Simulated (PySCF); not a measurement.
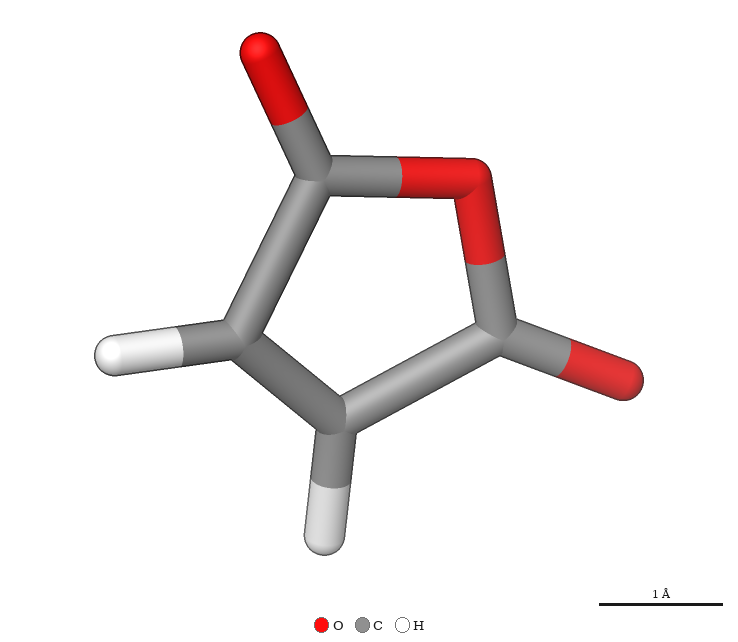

A stick model of a molecule.

Geometry: a frame of a GFN2-xTB molecular-dynamics simulation, not a minimum.

Q: Count the atoms of each element.

A: C₄H₂O₃, 9 atoms: 4 carbon, 2 hydrogen and 3 oxygen.

Q: What is its SMILES?

A: O=C1C=CC(=O)O1

Q: Does it have rings?

A: Independent rings (smallest set): 1 of 5 members.

Timing: the PBE0/pcSseg-1 NMR shielding run behind this (9 atoms in its input) took 7.8 s of wall time on one thread of Intel Xeon Platinum 8488C, with a peak memory of 0.62 GiB. The host was shared, so the time is rough.
